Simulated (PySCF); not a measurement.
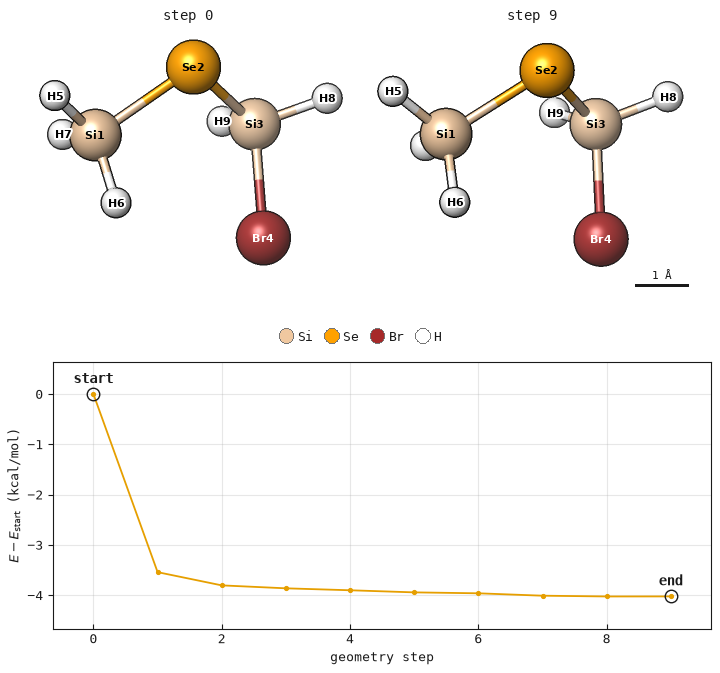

First and last geometry of a relaxation of Si2H5SeBr, with the history of the run. The picture is a ball-and-stick view, seen at a tilt.

The start comes from GFN2-xTB. Its atoms were then displaced at random by about 0.01 Å.

Computed with PBE0-D3(BJ)/def2-SVP geometry optimisation, gas phase in PySCF. 

> What do the curves and the structures tell?

It converged. The largest move after the best rigid fit is that of H7, 0.44 Å. By element the largest moves are H 0.44 Å, Se 0.32 Å, Br 0.15 Å, Si 0.13 Å. Among the contacts that change: Si1–H6 1.427 → 1.489 Å, Si1–H7 1.451 → 1.492 Å, Si1–H5 1.479 → 1.490 Å, Se2–Si3 2.260 → 2.268 Å. Among the angles between lasting bonds that change: Si1–Se2–Si3 101.8° → 94.7°, Se2–Si1–H5 101.1° → 105.8°, Br4–Si3–H8 104.6° → 108.9°. Among other motions, groups turn about Si1–Se2 by about 20°. Over 9 geometry steps the energy falls by 4.02 kcal/mol. Cost: 72 s on 1 thread of Arm Neoverse V2 (shared host).

| step | E − E(0), kcal/mol |
| --- | --- |
| 0 | 0.00 |
| 1 | -3.54 |
| 2 | -3.80 |
| 3 | -3.86 |
| 4 | -3.90 |
| 5 | -3.94 |
| 6 | -3.96 |
| 7 | -4.01 |
| 8 | -4.02 |
| 9 | -4.02 |
